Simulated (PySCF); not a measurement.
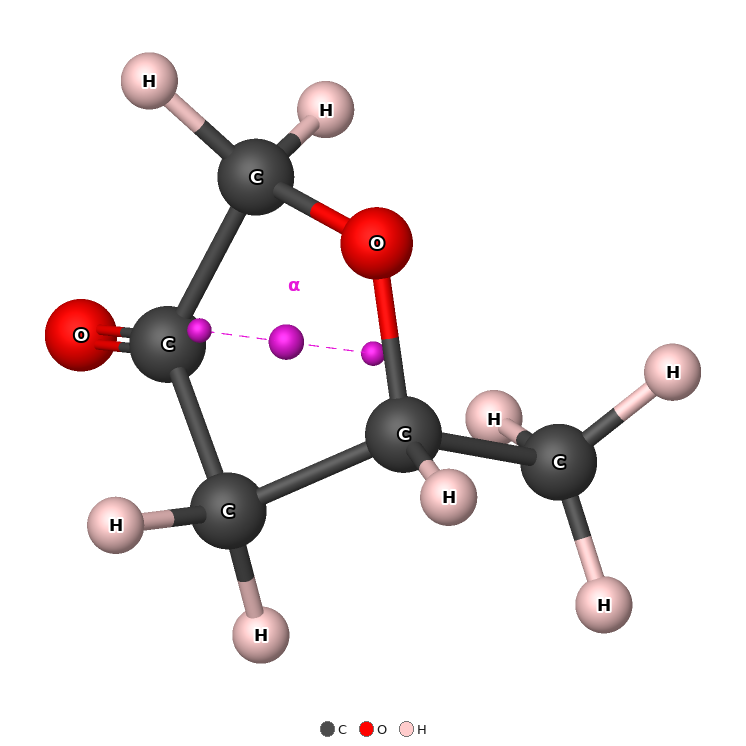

The small points mark where nucleus-independent chemical shifts (NICS) were computed: at the centre of each lettered ring and 1 Å above and below it. Geometry: a frame of a GFN2-xTB molecular-dynamics simulation, not a minimum. Method: GIAO PBE0/pcSseg-1 NMR shielding, non-relativistic, gas phase (PySCF 2.14.0).

Give NICS(0), NICS(1) and the out-of-plane component NICS(1)zz for each ring (means of the two sides).

| ring | members | NICS(0) | NICS(1) | NICS(1)zz |
| --- | --- | --- | --- | --- |
| α | C4O | −1.8 | −2.5 | −6.9 |

Values in ppm.

What do the values say about the ring currents?

Ring α: weak, as in a non-aromatic ring. NICS is one index among several.

Run time: the PBE0/pcSseg-1 NMR shielding run behind this (15 atoms in its input) needed 54 s on one thread (processor not recorded).
